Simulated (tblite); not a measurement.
# C$_{2}$H$_{5}$F$_{3}$N$_{2}$: geometry relaxation (part 1 of 3)

The run: geometry relaxation of C$_{2}$H$_{5}$F$_{3}$N$_{2}$ (2,2,2-trifluoroethylhydrazine), SMILES NNCC(F)(F)F. Method and program: GFN2-xTB geometry optimisation, gas phase (tblite 0.8.0).

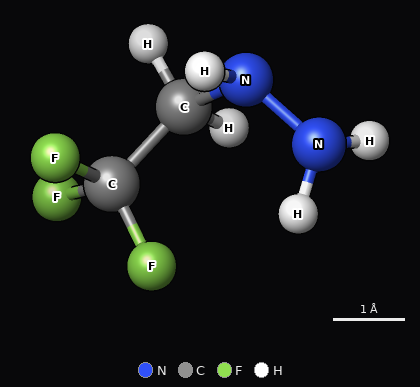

The starting structure (ball-and-stick view, seen at a tilt).

The input
```
{"job": {"kind": "relax", "xc": "GFN2-xTB", "basis": "xTB"}, "charge": 0, "multiplicity": 1}
N     -1.847300     0.362000     0.262700
N     -0.955100    -0.703600     0.490300
C      0.244000    -0.656600    -0.391500
C      1.339700     0.346400    -0.031900
F      2.387400     0.220900    -0.847000
F      1.786700     0.089400     1.230300
F      0.910600     1.619200    -0.066700
H     -1.420600     1.307000     0.259400
H     -2.362300     0.249100    -0.615500
H     -0.629300    -0.719400     1.494500
H      0.658500    -1.657500    -0.413900
H     -0.109800    -0.458100    -1.422800
```

The first line tells a small driver script what to run in tblite; the rest is the geometry in Å.

Run on 1 CPU thread, shared host.

Run as:
```bash
OMP_NUM_THREADS=1 python <driver script> task.json out
```

Output
```
step      E/eV     max force
  0    -730.15597    1.350
  1    -730.23627    0.773
  2    -730.27232    0.427
  3    -730.28107    0.243
  4    -730.28560    0.139
  5    -730.28703    0.089
  6    -730.28800    0.075
  7    -730.28844    0.070
  8    -730.28892    0.065
  9    -730.28940    0.063
 10    -730.28994    0.073
 11    -730.29041    0.080
 12    -730.29083    0.057
 13    -730.29121    0.052
 14    -730.29153    0.046
 15    -730.29177    0.049
 16    -730.29194    0.042
 17    -730.29206    0.028
 18    -730.29217    0.036
 19    -730.29228    0.036
 20    -730.29240    0.031
 21    -730.29253    0.032
 22    -730.29266    0.033
 23    -730.29279    0.032
 24    -730.29294    0.037
 25    -730.29314    0.036
 26    -730.29336    0.045
 27    -730.29355    0.040
 28    -730.29367    0.031
 29    -730.29376    0.031
 30    -730.29389    0.034
 31    -730.29408    0.046
 32    -730.29430    0.049
 33    -730.29448    0.040
 34    -730.29463    0.035
 35    -730.29477    0.036
 36    -730.29492    0.039
 37    -730.29508    0.030
 38    -730.29526    0.035
 39    -730.29548    0.043
 40    -730.29573    0.043
 41    -730.29594    0.035
 42    -730.29609    0.036
 43    -730.29626    0.038
 44    -730.29648    0.043
 45    -730.29673    0.051
 46    -730.29697    0.044
 47    -730.29714    0.033
 48    -730.29723    0.016
 49    -730.29727    0.021
 50    -730.29730    0.014
 51    -730.29731    0.014
 52    -730.29734    0.011
 53    -730.29736    0.014
 54    -730.29737    0.009
```

Trajectory as extended XYZ (Å, eV, eV/Å), 55 frames, from step=0 to step=54
```
12
Properties=species:S:1:pos:R:3:forces:R:3 step=0 energy=-730.15597
N    -1.8473    0.3620    0.2627   -0.2280   0.6450   0.3040
N    -0.9551   -0.7036    0.4903    1.2320   0.4820   0.0410
C     0.2440   -0.6566   -0.3915   -1.0810  -0.2680  -0.2830
C     1.3397    0.3464   -0.0319   -0.3470  -0.6230   0.6090
F     2.3874    0.2209   -0.8470    0.0690   0.2550  -0.0120
F     1.7867    0.0894    1.2303   -0.1000   0.4170  -0.4890
F     0.9106    1.6192   -0.0667    0.3250  -0.1820   0.0480
H    -1.4206    1.3070    0.2594   -0.1360  -0.6160   0.0570
H    -2.3623    0.2491   -0.6155    0.3600  -0.2570   0.3450
H    -0.6293   -0.7194    1.4945   -0.6210   0.2080  -1.1800
H     0.6585   -1.6575   -0.4139    0.3760  -0.2020   0.1930
H    -0.1098   -0.4581   -1.4228    0.1510   0.1410   0.3680
12
Properties=species:S:1:pos:R:3:forces:R:3 step=1 energy=-730.23627
N    -1.8505    0.3712    0.2670   -0.1240  -0.0760   0.3800
N    -0.9375   -0.6967    0.4909    0.2950   0.5740  -0.4260
C     0.2286   -0.6605   -0.3956   -0.2890  -0.3200   0.0420
C     1.3347    0.3375   -0.0232   -0.2080  -0.3450   0.0740
F     2.3884    0.2246   -0.8471   -0.0970   0.1630   0.0810
F     1.7852    0.0953    1.2233   -0.0450   0.2530  -0.1690
F     0.9152    1.6165   -0.0660    0.2320  -0.2000   0.0550
H    -1.4225    1.2982    0.2603    0.0570  -0.1010   0.0310
H    -2.3572    0.2455   -0.6105    0.2760  -0.2190   0.2490
H    -0.6382   -0.7165    1.4777   -0.3160   0.1700  -0.5190
H     0.6639   -1.6604   -0.4112    0.2250  -0.0640   0.1460
H    -0.1077   -0.4560   -1.4175   -0.0060   0.1660   0.0560
12
Properties=species:S:1:pos:R:3:forces:R:3 step=2 energy=-730.27232
N    -1.8543    0.3720    0.2771   -0.0490  -0.0960   0.2380
N    -0.9257   -0.6815    0.4812   -0.2820   0.2050  -0.2460
C     0.2175   -0.6690   -0.3957    0.2770  -0.0820  -0.0840
C     1.3285    0.3270   -0.0190   -0.0330  -0.0590  -0.2260
F     2.3864    0.2294   -0.8453   -0.1270   0.0380   0.0560
F     1.7838    0.1029    1.2174    0.0060   0.0730   0.1220
F     0.9219    1.6112   -0.0645    0.0700  -0.1500   0.0300
H    -1.4218    1.2934    0.2612    0.0560   0.1000   0.0300
H    -2.3493    0.2394   -0.6034    0.1430  -0.1650   0.1470
H    -0.6480   -0.7117    1.4609   -0.1230   0.0920  -0.1040
H     0.6706   -1.6627   -0.4070    0.1040  -0.0720   0.1200
H    -0.1072   -0.4516   -1.4147   -0.0410   0.1150  -0.0830
12
Properties=species:S:1:pos:R:3:forces:R:3 step=3 energy=-730.28107
N    -1.8561    0.3719    0.2832   -0.0340   0.0280   0.1120
N    -0.9265   -0.6749    0.4757   -0.2120  -0.0220  -0.1120
C     0.2186   -0.6721   -0.3979    0.2250   0.0120  -0.0900
C     1.3264    0.3233   -0.0212    0.0480   0.0110  -0.1160
F     2.3840    0.2312   -0.8441   -0.0510  -0.0090  -0.0090
F     1.7835    0.1060    1.2177   -0.0140   0.0190   0.0990
F     0.9247    1.6075   -0.0637   -0.0120  -0.0830   0.0050
H    -1.4210    1.2932    0.2620    0.0160   0.1080   0.0390
H    -2.3450    0.2351   -0.5991    0.0640  -0.1200   0.1040
H    -0.6528   -0.7090    1.4543   -0.0750   0.0540  -0.0260
H     0.6741   -1.6647   -0.4040    0.0590  -0.0710   0.1010
H    -0.1075   -0.4487   -1.4150   -0.0130   0.0740  -0.1090
12
Properties=species:S:1:pos:R:3:forces:R:3 step=4 energy=-730.28560
N    -1.8580    0.3733    0.2886    0.0040   0.0780   0.0150
N    -0.9298   -0.6722    0.4709   -0.0460  -0.1290  -0.0250
C     0.2226   -0.6735   -0.4010    0.0470   0.0340  -0.0510
C     1.3262    0.3211   -0.0237    0.0670   0.0250   0.0230
F     2.3821    0.2321   -0.8439    0.0390  -0.0330  -0.0600
F     1.7829    0.1083    1.2193   -0.0290  -0.0110   0.0340
F     0.9259    1.6038   -0.0632   -0.0630  -0.0090  -0.0160
H    -1.4205    1.2948    0.2633   -0.0150   0.0900   0.0430
H    -2.3414    0.2303   -0.5945   -0.0130  -0.0610   0.0570
H    -0.6573   -0.7064    1.4495   -0.0410   0.0180  -0.0030
H     0.6774   -1.6674   -0.4001    0.0170  -0.0310   0.0720
H    -0.1078   -0.4457   -1.4172    0.0340   0.0290  -0.0880
12
Properties=species:S:1:pos:R:3:forces:R:3 step=5 energy=-730.28703
N    -1.8584    0.3749    0.2907    0.0320   0.0490  -0.0140
N    -0.9317   -0.6733    0.4688    0.0140  -0.0880  -0.0050
C     0.2246   -0.6734   -0.4028   -0.0260   0.0120  -0.0240
C     1.3272    0.3209   -0.0241    0.0410   0.0130   0.0430
F     2.3822    0.2318   -0.8449    0.0520  -0.0280  -0.0490
F     1.7822    0.1088    1.2204   -0.0230  -0.0130   0.0050
F     0.9253    1.6025   -0.0633   -0.0600   0.0110  -0.0200
H    -1.4205    1.2969    0.2644   -0.0220   0.0600   0.0400
H    -2.3404    0.2277   -0.5921   -0.0400  -0.0250   0.0400
H    -0.6594   -0.7053    1.4479   -0.0260  -0.0010  -0.0110
H     0.6787   -1.6687   -0.3977   -0.0010   0.0030   0.0520
H    -0.1072   -0.4442   -1.4194    0.0580   0.0080  -0.0560
12
Properties=species:S:1:pos:R:3:forces:R:3 step=6 energy=-730.28800
N    -1.8580    0.3766    0.2918    0.0440   0.0050  -0.0250
N    -0.9329   -0.6756    0.4671    0.0360  -0.0050  -0.0040
C     0.2256   -0.6733   -0.4044   -0.0460  -0.0080   0.0020
C     1.3287    0.3209   -0.0238    0.0010  -0.0030   0.0160
F     2.3832    0.2310   -0.8464    0.0320  -0.0140  -0.0100
F     1.7813    0.1089    1.2214   -0.0110  -0.0080  -0.0140
F     0.9236    1.6018   -0.0638   -0.0340   0.0080  -0.0200
H    -1.4210    1.2997    0.2660   -0.0210   0.0200   0.0310
H    -2.3406    0.2255   -0.5896   -0.0520   0.0090   0.0310
H    -0.6614   -0.7045    1.4467   -0.0090  -0.0190  -0.0160
H     0.6796   -1.6694   -0.3950   -0.0110   0.0260   0.0290
H    -0.1056   -0.4430   -1.4220    0.0720  -0.0090  -0.0200
12
Properties=species:S:1:pos:R:3:forces:R:3 step=7 energy=-730.28844
N    -1.8570    0.3773    0.2919    0.0310  -0.0120  -0.0180
N    -0.9331   -0.6766    0.4662    0.0270   0.0380  -0.0090
C     0.2255   -0.6734   -0.4051   -0.0210  -0.0090   0.0090
C     1.3293    0.3210   -0.0236   -0.0180  -0.0090  -0.0100
F     2.3841    0.2304   -0.8471    0.0080  -0.0040   0.0180
F     1.7808    0.1088    1.2217   -0.0040  -0.0020  -0.0180
F     0.9223    1.6016   -0.0644   -0.0140  -0.0040  -0.0190
H    -1.4215    1.3013    0.2673   -0.0160   0.0010   0.0230
H    -2.3417    0.2247   -0.5879   -0.0510   0.0230   0.0260
H    -0.6623   -0.7046    1.4460    0.0010  -0.0280  -0.0140
H     0.6797   -1.6693   -0.3932   -0.0110   0.0230   0.0180
H    -0.1037   -0.4427   -1.4236    0.0680  -0.0170  -0.0050
12
Properties=species:S:1:pos:R:3:forces:R:3 step=8 energy=-730.28892
N    -1.8554    0.3779    0.2916    0.0000  -0.0160  -0.0020
N    -0.9328   -0.6770    0.4650    0.0070   0.0630  -0.0140
C     0.2251   -0.6735   -0.4056    0.0220  -0.0020   0.0080
C     1.3297    0.3209   -0.0237   -0.0280  -0.0090  -0.0300
F     2.3852    0.2297   -0.8475   -0.0170   0.0050   0.0400
F     1.7801    0.1086    1.2216    0.0020   0.0040  -0.0170
F     0.9206    1.6012   -0.0654    0.0070  -0.0150  -0.0170
H    -1.4224    1.3031    0.2691   -0.0080  -0.0130   0.0120
H    -2.3439    0.2243   -0.5856   -0.0460   0.0330   0.0180
H    -0.6633   -0.7053    1.4450    0.0120  -0.0340  -0.0090
H     0.6797   -1.6687   -0.3910   -0.0040   0.0060   0.0080
H    -0.1001   -0.4426   -1.4255    0.0540  -0.0230   0.0040
12
Properties=species:S:1:pos:R:3:forces:R:3 step=9 energy=-730.28940
N    -1.8538    0.3785    0.2914   -0.0350  -0.0070   0.0180
N    -0.9323   -0.6763    0.4636   -0.0100   0.0600  -0.0150
C     0.2252   -0.6737   -0.4061    0.0540   0.0040   0.0020
C     1.3295    0.3206   -0.0242   -0.0230  -0.0040  -0.0320
F     2.3860    0.2290   -0.8473   -0.0280   0.0120   0.0440
F     1.7794    0.1085    1.2212    0.0040   0.0100  -0.0100
F     0.9189    1.6006   -0.0669    0.0200  -0.0180  -0.0160
H    -1.4235    1.3047    0.2713   -0.0010  -0.0170   0.0010
H    -2.3471    0.2246   -0.5828   -0.0380   0.0390   0.0090
H    -0.6641   -0.7066    1.4437    0.0200  -0.0360  -0.0050
H     0.6796   -1.6682   -0.3885    0.0050  -0.0170   0.0000
H    -0.0954   -0.4431   -1.4273    0.0330  -0.0270   0.0050
12
Properties=species:S:1:pos:R:3:forces:R:3 step=10 energy=-730.28994
N    -1.8527    0.3792    0.2914   -0.0630   0.0080   0.0360
N    -0.9317   -0.6746    0.4616   -0.0220   0.0320  -0.0130
C     0.2260   -0.6738   -0.4067    0.0610   0.0050  -0.0050
C     1.3290    0.3202   -0.0251   -0.0050   0.0040  -0.0150
F     2.3867    0.2285   -0.8462   -0.0200   0.0160   0.0290
F     1.7785    0.1086    1.2204    0.0030   0.0150   0.0030
F     0.9173    1.5995   -0.0689    0.0250  -0.0080  -0.0140
H    -1.4249    1.3063    0.2739    0.0030  -0.0130  -0.0110
H    -2.3516    0.2256   -0.5793   -0.0280   0.0430   0.0010
H    -0.6648   -0.7089    1.4419    0.0230  -0.0320  -0.0060
H     0.6796   -1.6679   -0.3855    0.0140  -0.0370  -0.0050
H    -0.0891   -0.4441   -1.4295    0.0090  -0.0310   0.0000
12
Properties=species:S:1:pos:R:3:forces:R:3 step=11 energy=-730.29041
N    -1.8528    0.3800    0.2921   -0.0650   0.0170   0.0430
N    -0.9312   -0.6724    0.4597   -0.0230  -0.0060  -0.0090
C     0.2276   -0.6739   -0.4074    0.0370  -0.0020  -0.0080
C     1.3285    0.3198   -0.0260    0.0170   0.0120   0.0080
F     2.3870    0.2283   -0.8449    0.0020   0.0150   0.0040
F     1.7778    0.1090    1.2197    0.0010   0.0180   0.0180
F     0.9162    1.5985   -0.0710    0.0200   0.0070  -0.0120
H    -1.4261    1.3074    0.2761    0.0020  -0.0050  -0.0180
H    -2.3564    0.2274   -0.5761   -0.0180   0.0420  -0.0010
H    -0.6650   -0.7116    1.4400    0.0200  -0.0250  -0.0120
H     0.6799   -1.6683   -0.3828    0.0180  -0.0420  -0.0060
H    -0.0831   -0.4457   -1.4315   -0.0100  -0.0310  -0.0080
12
Properties=species:S:1:pos:R:3:forces:R:3 step=12 energy=-730.29083
N    -1.8541    0.3810    0.2935   -0.0410   0.0160   0.0360
N    -0.9312   -0.6706    0.4578   -0.0190  -0.0360  -0.0070
C     0.2295   -0.6741   -0.4080   -0.0030  -0.0120  -0.0060
C     1.3284    0.3197   -0.0266    0.0310   0.0140   0.0250
F     2.3875    0.2284   -0.8436    0.0260   0.0130  -0.0170
F     1.7772    0.1098    1.2195   -0.0010   0.0210   0.0280
F     0.9157    1.5979   -0.0732    0.0130   0.0210  -0.0080
H    -1.4272    1.3083    0.2776   -0.0030   0.0020  -0.0200
H    -2.3609    0.2299   -0.5733   -0.0080   0.0380   0.0040
H    -0.6648   -0.7145    1.4381    0.0110  -0.0160  -0.0190
H     0.6805   -1.6693   -0.3806    0.0150  -0.0300  -0.0040
H    -0.0781   -0.4478   -1.4333   -0.0210  -0.0300  -0.0120
12
Properties=species:S:1:pos:R:3:forces:R:3 step=13 energy=-730.29121
N    -1.8560    0.3821    0.2955   -0.0030   0.0070   0.0190
N    -0.9316   -0.6695    0.4560   -0.0120  -0.0500  -0.0070
C     0.2311   -0.6746   -0.4087   -0.0360  -0.0170  -0.0010
C     1.3287    0.3199   -0.0267    0.0300   0.0110   0.0270
F     2.3883    0.2288   -0.8427    0.0380   0.0090  -0.0240
F     1.7767    0.1109    1.2198   -0.0010   0.0240   0.0290
F     0.9156    1.5977   -0.0751    0.0080   0.0240  -0.0030
H    -1.4282    1.3090    0.2784   -0.0070   0.0050  -0.0150
H    -2.3650    0.2330   -0.5708    0.0000   0.0300   0.0130
H    -0.6643   -0.7174    1.4360    0.0000  -0.0080  -0.0240
H     0.6813   -1.6708   -0.3788    0.0060  -0.0080  -0.0010
H    -0.0742   -0.4503   -1.4350   -0.0240  -0.0280  -0.0110
12
Properties=species:S:1:pos:R:3:forces:R:3 step=14 energy=-730.29153
N    -1.8578    0.3830    0.2976    0.0320  -0.0050  -0.0010
N    -0.9324   -0.6695    0.4542   -0.0060  -0.0440  -0.0090
C     0.2320   -0.6753   -0.4092   -0.0440  -0.0130   0.0020
C     1.3296    0.3202   -0.0265    0.0170   0.0040   0.0140
F     2.3896    0.2294   -0.8423    0.0340   0.0050  -0.0130
F     1.7763    0.1124    1.2208   -0.0020   0.0260   0.0180
F     0.9158    1.5979   -0.0769    0.0080   0.0170   0.0010
H    -1.4291    1.3096    0.2788   -0.0060   0.0030  -0.0070
H    -2.3684    0.2362   -0.5684    0.0040   0.0200   0.0210
H    -0.6638   -0.7200    1.4338   -0.0100  -0.0040  -0.0220
H     0.6821   -1.6723   -0.3774   -0.0030   0.0150   0.0020
H    -0.0714   -0.4530   -1.4367   -0.0230  -0.0240  -0.0050
12
Properties=species:S:1:pos:R:3:forces:R:3 step=15 energy=-730.29177
N    -1.8586    0.3836    0.2992    0.0450  -0.0120  -0.0140
N    -0.9333   -0.6703    0.4527   -0.0020  -0.0260  -0.0120
C     0.2321   -0.6760   -0.4096   -0.0270  -0.0040   0.0020
C     1.3306    0.3206   -0.0262   -0.0010   0.0000  -0.0020
F     2.3911    0.2300   -0.8421    0.0170   0.0010   0.0060
F     1.7760    0.1140    1.2218   -0.0020   0.0250   0.0030
F     0.9162    1.5984   -0.0781    0.0110   0.0060   0.0030
H    -1.4299    1.3101    0.2789    0.0030   0.0000   0.0030
H    -2.3709    0.2390   -0.5662    0.0030   0.0100   0.0210
H    -0.6636   -0.7221    1.4319   -0.0160  -0.0060  -0.0150
H     0.6826   -1.6732   -0.3763   -0.0080   0.0250   0.0040
H    -0.0699   -0.4554   -1.4380   -0.0200  -0.0190   0.0020
12
Properties=species:S:1:pos:R:3:forces:R:3 step=16 energy=-730.29194
N    -1.8583    0.3838    0.3000    0.0370  -0.0110  -0.0160
N    -0.9340   -0.6714    0.4515    0.0000  -0.0070  -0.0110
C     0.2318   -0.6765   -0.4098   -0.0020   0.0050  -0.0010
C     1.3312    0.3209   -0.0261   -0.0140  -0.0010  -0.0130
F     2.3924    0.2303   -0.8419   -0.0010  -0.0020   0.0210
F     1.7757    0.1155    1.2226   -0.0040   0.0200  -0.0090
F     0.9166    1.5988   -0.0789    0.0120  -0.0010   0.0020
H    -1.4303    1.3105    0.2791    0.0150  -0.0030   0.0090
H    -2.3725    0.2410   -0.5644   -0.0010   0.0010   0.0140
H    -0.6638   -0.7236    1.4303   -0.0170  -0.0100  -0.0050
H     0.6828   -1.6733   -0.3755   -0.0070   0.0220   0.0040
H    -0.0693   -0.4574   -1.4389   -0.0190  -0.0130   0.0050
12
Properties=species:S:1:pos:R:3:forces:R:3 step=17 energy=-730.29206
N    -1.8574    0.3838    0.3003    0.0170  -0.0040  -0.0100
N    -0.9344   -0.6724    0.4503    0.0020   0.0060  -0.0080
C     0.2315   -0.6767   -0.4101    0.0180   0.0100  -0.0040
C     1.3314    0.3211   -0.0262   -0.0170   0.0030  -0.0150
F     2.3934    0.2305   -0.8414   -0.0110  -0.0060   0.0250
F     1.7754    0.1170    1.2229   -0.0060   0.0130  -0.0130
F     0.9171    1.5991   -0.0795    0.0090  -0.0010  -0.0030
H    -1.4303    1.3109    0.2795    0.0250  -0.0050   0.0120
H    -2.3737    0.2425   -0.5627   -0.0040  -0.0050   0.0050
H    -0.6644   -0.7249    1.4290   -0.0150  -0.0140   0.0020
H     0.6829   -1.6730   -0.3747   -0.0010   0.0110   0.0030
H    -0.0691   -0.4592   -1.4395   -0.0170  -0.0080   0.0050
```

The GFN2-xTB geometry optimisation behind this (12 atoms in its input) took 0.39 s of wall time on one thread of Arm Neoverse V2. The machine was shared, so the time is rough.
